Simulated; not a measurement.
# Surface bands of Co(0001), 13 layers

Aim: the slab bands of Co(0001), 13 layers, with their weight on the outer layers.

Program: an electronic-structure code. Level of theory: plane-wave DFT, PBE, built-in PAW. Results are calculated unless marked as measured.

## Step 1: The starting structure

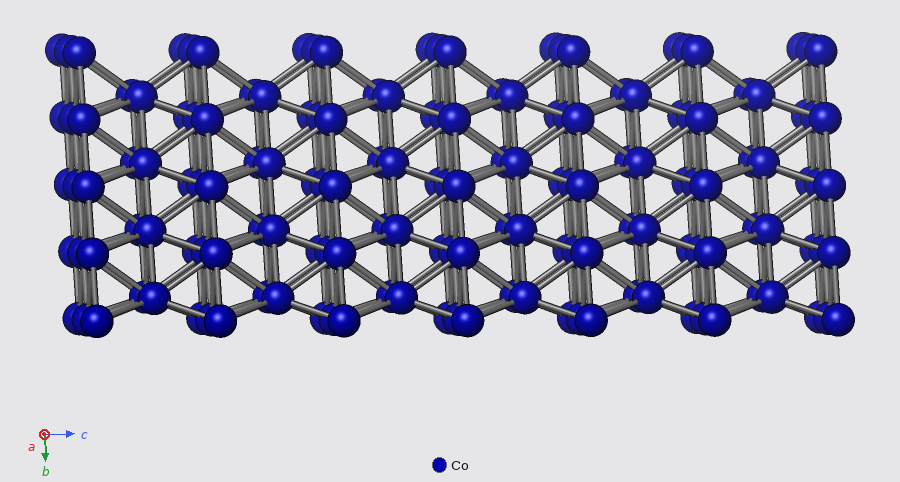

The cell as given, from the side, with the c axis across the page (cobalt blue). 2×4×1 cells are drawn. Some periodic images of atoms are drawn too.

The cell holds 13 atoms: 13 Co. Cell: a = 2.510 Å, b = 2.510 Å, c = 42.427 Å, α = 90.0°, β = 90.0°, γ = 60.0°. Vacuum lies along c.

## Step 2: Relaxing the slab

The structure is relaxed first, because levels and dipoles at a surface follow the positions of the outer atoms.

The input, input.yaml:

```yaml
crystal:
  lattice:
    - [2.51, 0.0, 0.0]
    - [1.255, 2.1737237635, 0.0]
    - [0.0, 0.0, 42.42732]
  atoms:
    - { symbol: Co, position: [0.0, 0.0, 0.2121274688], spin: 1.7 }
    - { symbol: Co, position: [0.6666666667, 0.6666666667, 0.260106224], spin: 1.7 }
    - { symbol: Co, position: [0.0, 0.0, 0.3080849792], spin: 1.7 }
    - { symbol: Co, position: [0.6666666667, 0.6666666667, 0.3560637344], spin: 1.7 }
    - { symbol: Co, position: [0.0, 0.0, 0.4040424896], spin: 1.7 }
    - { symbol: Co, position: [0.6666666667, 0.6666666667, 0.4520212448], spin: 1.7 }
    - { symbol: Co, position: [0.0, 0.0, 0.5], spin: 1.7 }
    - { symbol: Co, position: [0.6666666667, 0.6666666667, 0.5479787552], spin: 1.7 }
    - { symbol: Co, position: [0.0, 0.0, 0.5959575104], spin: 1.7 }
    - { symbol: Co, position: [0.6666666667, 0.6666666667, 0.6439362656], spin: 1.7 }
    - { symbol: Co, position: [0.0, 0.0, 0.6919150208], spin: 1.7 }
    - { symbol: Co, position: [0.6666666667, 0.6666666667, 0.739893776], spin: 1.7 }
    - { symbol: Co, position: [0.0, 0.0, 0.7878725312], spin: 1.7 }
magnetization:
  spin_polarized: true
kpoints:
  mp_grid: { grid: [18, 18, 1] }
hamiltonian:
  xc: pbe
scf:
  occupations: { method: fermi_dirac, width: 0.1 }
  convergence: { dr2_threshold: 1.0e-08 }
efield:
  axis: 3
  dipole_correction: true
  ramp_position: 0.97
  ramp_width: 0.06
relax:
  f_tol: 0.01
  max_steps: 60
  constraints: [{ sites: [3, 4, 5, 6, 7, 8, 9] }]
output:
  write_potential: true
  write_density: true
  volumetric_format: npy
```

Command:

```console
dft run input.yaml --threads 4 --pin off --max-ram 12288MiB --backend cpu --events-out ev --progress --plain --runs-dir out
```

Numbers of over 12 decimals in the logs are rounded to 6 here.

What it wrote:

```text
Engine: dft, aarch64-unknown-linux-gnu
Pseudopotentials: kind: paw
Pseudopotential: Co, paw, valence charge 17, recommended cutoff 420 eV (normal), Co.paw
Functional definition: PBE
  parameter kappa = 0.804
  parameter beta = 0.066725
  exchange = pbe_x(kappa = kappa, mu = beta*pi^2/3)
  correlation = pbe_c(beta = beta)
Crystal: 13 atoms, lattice volume = 231.485 Å³
Basis set: ecut = 420 eV, 4527 PW (Γ), exchange–correlation on 36×36×576 points (8 copies of the dense FFT grid, shifted against one another)
Bands: 146, of which v1, the nominal top of the filled ones, is band 111 counted from 1 (110 counted from 0)
Symmetry: 6 space group operations
k-points: 37 of 324 (time reversal used)
Non-local potential: Co, projectors of the file, l = 0: 3, l = 1: 2, l = 2: 3, l = 3: 1
PAW form: soft (Blöchl's): semilocal exchange-correlation on the pseudo side does not see the compensation charge
PAW one-centre angular grid: Co, 590 points (default); XC on 64 Gauss nodes
Initial density: superposition of atomic densities (neutral atoms: chi_scale 0, normalization atom)
Starting moments: Σ|m| = 22.1 μB on 13 of 13 sites
Initial wavefunctions: pseudopotential atomic-orbital guess
Functional: x = pbe(κ = 0.804, μ = 0.219515), c = pbe(β = 0.066725)
SCF iter   1: F=—  HF=-66633.686099 eV  |F-HF|=—  |Δ(HF+E_count)|=         —  Δρ=7.33e-2 (↑1.83e-2 ↓7.33e-2)  dr2=2.44e1  dr2_m=1.86e0  M=21.688 μB ∫|m|=22.458 μB  β_m=1.00  ethr=3.10e-3  p=0.000 e·Å  D=5.23e-13 V/Å  ΔV_dip=-0.00 eV  dr2_dipole=1.71e-6  V_vac-E_F(+/−)=7.71/7.71 eV  ⟨swp⟩=7.2  Hψ=43906  notcnv=0  defer=535
Mixer restart at iter 1: flushing history
efield: sawtooth ramp at fractional position 0.9700 (set: `efield.ramp_position`, or a place that a band, a saddle search or an elastic batch's reference lends), width 0.0600; the density the first Hamiltonian is built on has a dipole p = 0.000 e·Å; the dipole correction subtracts the counter field D = 5.23e-13 V/Å, which shifts the + side's vacuum level by -0.00 eV against the − side's; the planar-averaged density in the ramp window peaks in size at 1.0e-5 e/Å³
preconditioner: auto → LDOS  [metal: Δε(μ)=0.004 eV  Ē_g=7.584 eV  σ=0.100 eV  W_gap=0.01  n_scr=36 (ndim 8)  ℏωp=26.4 eV  f_vac=0.353  D(μ)=14.18/eV (n_scr^D=182)]
spin=Collinear: LDOS preconditioning applied to the charge; magnetization (m = ρ↑ − ρ↓) channel mixes plain (no charge-response kernel on spin).
SCF iter   2: F=—  HF=-66630.121635 eV  |F-HF|=—  |Δ(HF+E_count)|=    3.56e0  Δρ=1.65e-2 (↑1.65e-2 ↓9.55e-3)  dr2=7.14e-1  dr2_m=2.62e-1  M=21.735 μB ∫|m|=23.394 μB  β_m=0.33  ethr=3.10e-3  p=0.000 e·Å  D=1.24e-5 V/Å  ΔV_dip=-0.00 eV  dr2_dipole=3.66e-6  V_vac-E_F(+/−)=6.52/6.52 eV  ⟨swp⟩=2.4  Hψ=18166  notcnv=0  defer=943
density mixer auto → msr1: a metal under ldos (density of states about μ 3.33 of a free-electron gas's, 36 screened modes)
SCF iter   3: F=—  HF=-66634.073042 eV  |F-HF|=—  |Δ(HF+E_count)|=    3.95e0  Δρ=8.91e-3 (↑8.91e-3 ↓6.38e-3)  dr2=1.60e-1  dr2_m=9.94e-2  M=21.696 μB ∫|m|=23.506 μB  β_m=0.53  ethr=3.23e-4  p=0.000 e·Å  D=5.23e-6 V/Å  ΔV_dip=-0.00 eV  dr2_dipole=6.10e-7  V_vac-E_F(+/−)=6.00/6.00 eV  ⟨swp⟩=2.6  Hψ=18277  notcnv=0  defer=948
SCF iter   4: F=—  HF=-66638.149278 eV  |F-HF|=—  |Δ(HF+E_count)|=         —  Δρ=6.72e-3 (↑6.72e-3 ↓3.81e-3)  dr2=3.07e-1  dr2_m=9.85e-3  M=21.621 μB ∫|m|=23.754 μB  β_m=0.53  ethr=7.24e-5  p=0.000 e·Å  D=1.57e-6 V/Å  ΔV_dip=-0.00 eV  dr2_dipole=2.49e-7  V_vac-E_F(+/−)=5.22/5.22 eV  ⟨swp⟩=2.9  Hψ=22654  notcnv=0  defer=950
SCF iter   5: F=—  HF=-66638.533513 eV  |F-HF|=—  |Δ(HF+E_count)|=   3.84e-1  Δρ=4.08e-3 (↑4.08e-3 ↓2.79e-3)  dr2=1.03e-1  dr2_m=4.00e-3  M=21.471 μB ∫|m|=23.626 μB  β_m=0.62  ethr=7.24e-5  p=-0.000 e·Å  D=-3.80e-7 V/Å  ΔV_dip=0.00 eV  dr2_dipole=2.01e-7  V_vac-E_F(+/−)=5.14/5.14 eV  ⟨swp⟩=2.2  Hψ=18530  notcnv=0  defer=971
SCF iter   6: F=—  HF=-66638.607426 eV  |F-HF|=—  |Δ(HF+E_count)|=   7.39e-2  Δρ=1.66e-3 (↑1.64e-3 ↓1.66e-3)  dr2=1.86e-2  dr2_m=8.10e-4  M=21.417 μB ∫|m|=23.607 μB  β_m=0.71  ethr=4.64e-5  p=0.000 e·Å  D=9.71e-7 V/Å  ΔV_dip=-0.00 eV  dr2_dipole=1.01e-7  V_vac-E_F(+/−)=5.08/5.08 eV  ⟨swp⟩=2.0  Hψ=16747  notcnv=0  defer=975
SCF iter   7: F=—  HF=-66638.635132 eV  |F-HF|=—  |Δ(HF+E_count)|=   2.77e-2  Δρ=1.63e-3 (↑1.63e-3 ↓1.08e-3)  dr2=2.71e-2  dr2_m=2.96e-4  M=21.345 μB ∫|m|=23.573 μB  β_m=0.56  ethr=8.44e-6  p=-0.000 e·Å  D=-7.91e-7 V/Å  ΔV_dip=0.00 eV  dr2_dipole=1.41e-7  V_vac-E_F(+/−)=5.02/5.02 eV  ⟨swp⟩=2.7  Hψ=21411  notcnv=0  defer=974
SCF iter   8: F=—  HF=-66638.632416 eV  |F-HF|=—  |Δ(HF+E_count)|=   2.72e-3  Δρ=7.19e-4 (↑7.19e-4 ↓5.47e-4)  dr2=4.96e-3  dr2_m=5.05e-5  M=21.342 μB ∫|m|=23.578 μB  β_m=0.45  ethr=8.44e-6  p=-0.000 e·Å  D=-2.53e-7 V/Å  ΔV_dip=0.00 eV  dr2_dipole=7.64e-9  V_vac-E_F(+/−)=5.01/5.01 eV  ⟨swp⟩=2.1  Hψ=14171  notcnv=0  defer=975
SCF iter   9: F=—  HF=-66638.631640 eV  |F-HF|=—  |Δ(HF+E_count)|=   7.76e-4  Δρ=1.99e-4 (↑1.45e-4 ↓1.99e-4)  dr2=1.64e-4  dr2_m=1.37e-5  M=21.342 μB ∫|m|=23.582 μB  β_m=0.60  ethr=2.25e-6  p=0.000 e·Å  D=7.98e-8 V/Å  ΔV_dip=-0.00 eV  dr2_dipole=2.87e-12  V_vac-E_F(+/−)=5.00/5.00 eV  ⟨swp⟩=2.1  Hψ=14647  notcnv=0  defer=975
SCF iter  10: F=—  HF=-66638.631733 eV  |F-HF|=—  |Δ(HF+E_count)|=   9.33e-5  Δρ=8.91e-5 (↑7.48e-5 ↓8.91e-5)  dr2=8.40e-5  dr2_m=2.23e-6  M=21.338 μB ∫|m|=23.581 μB  β_m=0.53  ethr=7.42e-8  p=0.000 e·Å  D=1.32e-7 V/Å  ΔV_dip=-0.00 eV  dr2_dipole=7.05e-13  V_vac-E_F(+/−)=4.99/4.99 eV  ⟨swp⟩=2.7  Hψ=20524  notcnv=0  defer=976
SCF iter  11: F=—  HF=-66638.631755 eV  |F-HF|=—  |Δ(HF+E_count)|=   2.20e-5  Δρ=4.65e-5 (↑4.65e-5 ↓2.97e-5)  dr2=4.45e-5  dr2_m=5.22e-7  M=21.336 μB ∫|m|=23.581 μB  β_m=0.49  ethr=3.80e-8  p=0.000 e·Å  D=9.59e-8 V/Å  ΔV_dip=-0.00 eV  dr2_dipole=4.66e-10  V_vac-E_F(+/−)=4.99/4.99 eV  ⟨swp⟩=2.1  Hψ=15713  notcnv=0  defer=977
SCF iter  12: F=—  HF=-66638.631755 eV  |F-HF|=—  |Δ(HF+E_count)|=   1.91e-8  Δρ=1.62e-5 (↑1.62e-5 ↓1.62e-5)  dr2=1.07e-5  dr2_m=2.25e-7  M=21.336 μB ∫|m|=23.582 μB  β_m=0.50  ethr=2.02e-8  p=0.000 e·Å  D=8.64e-8 V/Å  ΔV_dip=-0.00 eV  dr2_dipole=1.07e-11  V_vac-E_F(+/−)=4.98/4.98 eV  ⟨swp⟩=1.9  Hψ=12959  notcnv=0  defer=976
SCF iter  13: F=—  HF=-66638.631755 eV  |F-HF|=—  |Δ(HF+E_count)|=   8.54e-8  Δρ=9.20e-6 (↑6.53e-6 ↓9.20e-6)  dr2=4.24e-7  dr2_m=8.56e-8  M=21.336 μB ∫|m|=23.582 μB  β_m=0.58  ethr=4.83e-9  p=0.000 e·Å  D=5.37e-8 V/Å  ΔV_dip=-0.00 eV  dr2_dipole=2.83e-11  V_vac-E_F(+/−)=4.98/4.98 eV  ⟨swp⟩=2.0  Hψ=14139  notcnv=0  defer=976
[...]
SCF iter   7: F=—  HF=-66638.680938 eV  |F-HF|=—  |Δ(HF+E_count)|=   2.16e-7  Δρ=1.26e-5 (↑1.26e-5 ↓1.06e-5)  dr2=5.74e-6  dr2_m=1.95e-7  M=21.239 μB ∫|m|=23.449 μB  β_m=0.61  ethr=6.46e-10  p=0.000 e·Å  D=1.41e-8 V/Å  ΔV_dip=-0.00 eV  dr2_dipole=1.36e-13  V_vac-E_F(+/−)=4.93/4.93 eV  ⟨swp⟩=2.1  Hψ=19190  notcnv=0  defer=1025
SCF iter   8: F=—  HF=-66638.680938 eV  |F-HF|=—  |Δ(HF+E_count)|=   8.81e-8  Δρ=6.07e-6 (↑6.07e-6 ↓5.51e-6)  dr2=2.10e-6  dr2_m=2.64e-8  M=21.239 μB ∫|m|=23.449 μB  β_m=0.52  ethr=6.46e-10  p=0.000 e·Å  D=5.22e-9 V/Å  ΔV_dip=-0.00 eV  dr2_dipole=5.93e-13  V_vac-E_F(+/−)=4.93/4.93 eV  ⟨swp⟩=2.0  Hψ=14841  notcnv=0  defer=1025
SCF iter   9: F=—  HF=-66638.680938 eV  |F-HF|=—  |Δ(HF+E_count)|=   1.28e-7  Δρ=3.72e-6 (↑3.17e-6 ↓3.72e-6)  dr2=1.70e-6  dr2_m=1.13e-8  M=21.240 μB ∫|m|=23.449 μB  β_m=0.44  ethr=6.46e-10  p=0.000 e·Å  D=3.29e-10 V/Å  ΔV_dip=-0.00 eV  dr2_dipole=3.34e-13  V_vac-E_F(+/−)=4.93/4.93 eV  ⟨swp⟩=1.2  Hψ=10940  notcnv=0  defer=1025
SCF iter  10: F=—  HF=-66638.680938 eV  |F-HF|=—  |Δ(HF+E_count)|=   1.08e-7  Δρ=1.97e-6 (↑1.60e-6 ↓1.97e-6)  dr2=4.07e-8  dr2_m=4.24e-9  M=21.240 μB ∫|m|=23.449 μB  β_m=0.43  ethr=6.46e-10  p=-0.000 e·Å  D=-1.14e-9 V/Å  ΔV_dip=0.00 eV  dr2_dipole=8.90e-13  V_vac-E_F(+/−)=4.93/4.93 eV  ⟨swp⟩=1.6  Hψ=11831  notcnv=0  defer=1025
SCF iter  11: F=—  HF=-66638.680938 eV  |F-HF|=—  |Δ(HF+E_count)|=   8.80e-9  Δρ=9.91e-7 (↑9.91e-7 ↓7.53e-7)  dr2=6.88e-9  dr2_m=6.23e-10  M=21.240 μB ∫|m|=23.449 μB  β_m=0.42  ethr=1.84e-11  p=-0.000 e·Å  D=-3.62e-9 V/Å  ΔV_dip=0.00 eV  dr2_dipole=1.18e-14  V_vac-E_F(+/−)=4.93/4.93 eV  ⟨swp⟩=2.5  Hψ=19122  notcnv=0  defer=1025
SCF iter  12: F=—  HF=-66638.680938 eV  |F-HF|=—  |Δ(HF+E_count)|=   6.46e-9  Δρ=6.02e-7 (↑6.02e-7 ↓4.10e-7)  dr2=1.56e-9  dr2_m=3.46e-10  M=21.240 μB ∫|m|=23.449 μB  β_m=0.62  ethr=3.11e-12  p=-0.000 e·Å  D=-3.32e-9 V/Å  ΔV_dip=0.00 eV  dr2_dipole=1.24e-15  V_vac-E_F(+/−)=4.93/4.93 eV  ⟨swp⟩=2.0  Hψ=13699  notcnv=0  defer=1025
SCF iter  13: F=—  HF=-66638.680938 eV  |F-HF|=—  |Δ(HF+E_count)|=   2.08e-9  Δρ=4.67e-7 (↑4.67e-7 ↓3.10e-7)  dr2=6.91e-10  dr2_m=2.28e-10  M=21.240 μB ∫|m|=23.449 μB  β_m=0.67  ethr=1.00e-12  p=-0.000 e·Å  D=-7.94e-10 V/Å  ΔV_dip=0.00 eV  dr2_dipole=1.28e-14  V_vac-E_F(+/−)=4.93/4.93 eV  ⟨swp⟩=2.4  Hψ=17652  notcnv=0  defer=1025
SCF iter  14: F=-66638.680938 eV  HF=-66638.680938 eV  |F-HF|=1.72e-9  |Δ(HF+E_count)|=  8.00e-10  Δρ=7.73e-7 (↑2.17e-7 ↓7.73e-7)  dr2=2.45e-9  dr2_m=3.16e-10  M=21.240 μB ∫|m|=23.449 μB  ethr=1.00e-12  p=-0.000 e·Å  D=-7.04e-10 V/Å  ΔV_dip=0.00 eV  dr2_dipole=1.07e-15  V_vac-E_F(+/−)=4.93/4.93 eV  ⟨swp⟩=6.4  Hψ=60295  notcnv=0
SCF 4 converged in 14 iterations: F = -66638.680938 eV  dr2 = 2.45e-9
relax step   4: F+E_penalty+E_count = -66638.68093789 eV  Δ(F+E_penalty+E_count) = -4.531e-4 eV  max|allowed force component| = 1.024e-3 eV/Å  Δτ_max = 0.0094 Å  (14 SCF iters, accepted)
NSCF: frozen V_eff on 37 k-points
the band table was solved once a step of the walk had ended and its energy, with any forces and stress, was formed, with the checks that follow a solve (50800 applications of the Hamiltonian). They found nothing against the state; the energy, forces and stress were not computed again (output.eigenvalues in the input reference)
WARN: The output density's exchange-correlation potential varies sharply where the density is thin. Do not read a vacuum level from v_tot or v_xc, or from such a field of the output density. On a cell that repeats whose density bears no net charge and no dipole along the vacuum's axis use v_es (v_loc + v_h of the components); under efield.dipole_correction with no amplitude use v_es + v_field, which holds any externa [...]
SCF converged after 14 iterations
Magnetization: 21.2397 μB (121.1198 up, 99.8802 down)
Absolute magnetization: 23.4564 μB (∫|ρ↑−ρ↓|, with the PAW one-centre terms)
Spin contamination: 0.4095 ħ² per cell (⟨S²⟩ above its minimum at these occupations)
Per-site moments (μB) at R_I (Å): [(1.783076, 1.002027), (1.716484, 1.002027), (1.679118, 1.017476), (1.691717, 1.017476), (1.694899, 1.030734), (1.699407, 1.030734), (1.695939, 1.030734), (1.699407, 1.030734), (1.694899, 1.030734), (1.691717, 1.017476), (1.679118, 1.017476), (1.716484, 1.002027), (1.783076, 1.002027)]
Free energy (F): -66638.680938 eV
Harris-Foulkes:  -66638.680938 eV  (|F-HF|=1.72e-9)
Internal energy: -66638.276464 eV  (E = F + TS)
E sigma→0 (E₀):  -66638.478701 eV
Entropy (-TS):   -0.404474 eV (-31.113 meV/atom)
Fermi energy:    9.536456 eV
Dipole field:    D = 0.000000 V/Å  (p = 0.000000 e·Å, saw-weighted, corrected)
Work function:   Φ+ = 4.9262 eV   Φ− = 4.9262 eV
Levels:          The Fermi level and band energies are counted from a zero that moves with the ramp; work functions are not
--- Per-component energies (eV) ---
  E_band       = -5187.995224
  E_kinetic    = 5888.044014
  E_local      = -869947.597921  (includes V_loc(G=0)·N_el)
  E_nonlocal   = 5909.227050
  E_hartree    = 430989.203657
  E_xc         = -2061.952762
  E_vxc        = -2660.380807  (∫ρ·V_xc dr)
  E_paw        = -19699.916313  (= ΣΔE_a)
  E_vpaw       = -6355.670293  (= ΣTr[D̂ρ^β])
  E_aug_tail   = 0.000987  (compensation charges beyond the density's cutoff)
  E_efield     = 0.000000  (sawtooth field / dipole correction)
  E_vefield    = 0.000000  (∫n·V_field dr)
  E_ewald      = 382284.714824
  E_smearing   = -0.404474  (= −TS)
  E_closure    = 0.000000  (closes the sum)
  Σ components = -66638.680938   (vs F -66638.680938, Δ=0.00e0)
--- Forces (eV/Å), atoms counted from 1 ---
  atom   1  Co     0.00000000    -0.00000000     0.00102388
  atom   2  Co    -0.00000000    -0.00000000    -0.00049946
  atom   3  Co     0.00000000     0.00000000    -0.00010367
  atom   4  Co    -0.00000000    -0.00000000     0.11279870
  atom   5  Co     0.00000000     0.00000000     0.05810903
  atom   6  Co    -0.00000000    -0.00000000    -0.01680369
  atom   7  Co     0.00000000     0.00000000     0.00000002
  atom   8  Co    -0.00000000    -0.00000000     0.01680366
  atom   9  Co     0.00000000     0.00000000    -0.05810895
  atom  10  Co    -0.00000000    -0.00000000    -0.11279870
  atom  11  Co     0.00000000     0.00000000     0.00010342
  atom  12  Co    -0.00000000    -0.00000000     0.00049954
  atom  13  Co     0.00000000    -0.00000000    -0.00102356
  max |Σ_I F_I| component: 2.26e-7 eV/Å
--- Band table (eV; the first three rows and the last of 74) ---
  k-point 0 ↑: bands = [... 107 lower, 7.9443, 7.9443, 8.0847, 8.0847, 8.1670, 8.2290, 8.2290, 8.3774, ... 31 higher]
  k-point 1 ↑: bands = [... 107 lower, 7.8257, 7.9309, 7.9581, 8.0662, 8.0737, 8.1210, 8.2206, 8.2342, ... 31 higher]
  k-point 2 ↑: bands = [... 107 lower, 7.7561, 7.7694, 7.8797, 7.9029, 7.9893, 8.0495, 8.1058, 8.2009, ... 31 higher]
  k-point 36 ↓: bands = [... 107 lower, 10.4818, 10.4959, 10.5137, 10.5381, 10.5455, 10.5633, 10.5721, 10.5799, ... 31 higher]
--- Relaxed structure (4 steps of the walk, 4 accepted, 0 SCFs on fresh bases) ---
  F+E_penalty+E_count = -66638.68093789 eV   max|allowed force component| = 1.024e-3 eV/Å
  atoms:
    - { symbol: Co, position: [8.128174981978235e-18, 0, 0.215038] }
    - { symbol: Co, position: [0.666667, 0.666667, 0.260989] }
    - { symbol: Co, position: [2.60534915358582e-18, 0, 0.309018] }
    - { symbol: Co, position: [0.666667, 0.666667, 0.3560637344] }
    - { symbol: Co, position: [0.0, 0.0, 0.404042] }
    - { symbol: Co, position: [0.666667, 0.666667, 0.4520212448] }
    - { symbol: Co, position: [0.0, 0.0, 0.5] }
    - { symbol: Co, position: [0.666667, 0.666667, 0.5479787552] }
    - { symbol: Co, position: [0.0, 0.0, 0.5959575104] }
    - { symbol: Co, position: [0.666667, 0.666667, 0.6439362656] }
    - { symbol: Co, position: [-2.6053495990667202e-18, 0, 0.690982] }
    - { symbol: Co, position: [0.666667, 0.666667, 0.739011] }
    - { symbol: Co, position: [-8.128176116457163e-18, 0, 0.784962] }
```

It took 10 min on 4 threads of Arm Neoverse V1, shared host; peak memory 2.2 GiB; 40 min of CPU time.

(Continued in part 2 of 3.)

[Logs are printed without paths, hosts, clocks, repeated set-up lines and the standing remarks that a program may print on its own settings, such as how far it seeks lower states.]

[Hosts, paths, dates, database ids (printed as entryN), source tags and the programs' standing remarks are cut or masked in the printed files.]

[Maps of the electrostatic potential energy from the program leave out the sawtooth potential of an applied field or a dipole correction, so their vacuum need not be flat; planar profiles and work functions include it.]
